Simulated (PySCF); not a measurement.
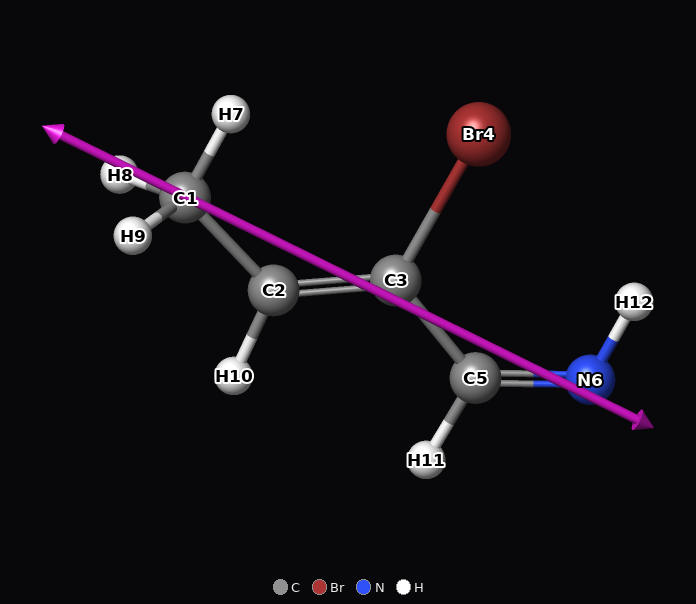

The double arrow shows the direction of the transition dipole to excited singlet state 6 (its length means nothing). The computed structure is the end point of a GFN2-xTB optimisation. No frequency run is at hand to confirm it as a minimum. Level of theory: TDDFT ωB97X-D/def2-SVPD, vertical, gas phase, core orbitals frozen in the response (PySCF 2.14.0).

> How is the transition polarised?

Close to the long direction C1···N6.

> Where does the transition lie, and how strong is it?

7.00 eV (177 nm), oscillator strength 0.24, mainly HOMO−3 → LUMO (weight 0.93); transition dipole 2.99 D.

The geometry is semi-empirical. Around Br such bond lengths and angles can be off by a tenth of an ångström or more and by several degrees, and values that hang on the shape move with them.

Time and hardware: the TDDFT wB97X-D/def2-SVPD run behind this (12 atoms in its input) took 50 s of wall time on one thread of Intel Xeon at 2.7 GHz, with a peak memory of 0.78 GiB. The host was shared with other jobs, which can slow a run.
